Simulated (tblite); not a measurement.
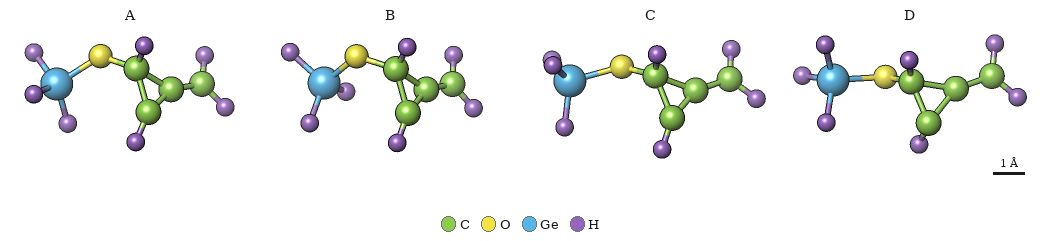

4 geometries from one relaxation of C4H7GeO (multiplicity 2), in shuffled order. A ball-and-stick model, seen face on.

The calculation used tblite 0.8.0, GFN2-xTB geometry optimisation, gas phase. 

Order the frames from highest to lowest energy.

Answer. D, C, A, B. They are steps 0, 111, 131, 169, at +1.062 eV, +0.090 eV, +0.053 eV relative to the last. The energy falls by 1.062 eV in 169 geometry steps. The atom that moves furthest after the best rigid fit is an H atom (2.90 Å). Largest moves by element: H 2.90 Å, O 1.47 Å, C 0.78 Å, Ge 0.56 Å. Near-neighbour distances that change, for instance: C–C 1.540 → 1.364 Å, Ge–H 1.540 → 1.487 Å, Ge–H 1.552 → 1.503 Å, C–H 1.112 → 1.064 Å. Bond angles that change, for instance: C–C–H 108.4° → 146.0°, C–C–H 112.4° → 143.0°, C–O–Ge 107.1° → 126.2°. Among other motions, torsion angles change about C–O by about 125°.

The GFN2-xTB geometry optimisation behind this (13 atoms in its input) took 0.7 s on one thread of Arm Neoverse V2, with a peak memory of 0.18 GiB. The host was shared, so the time is rough.
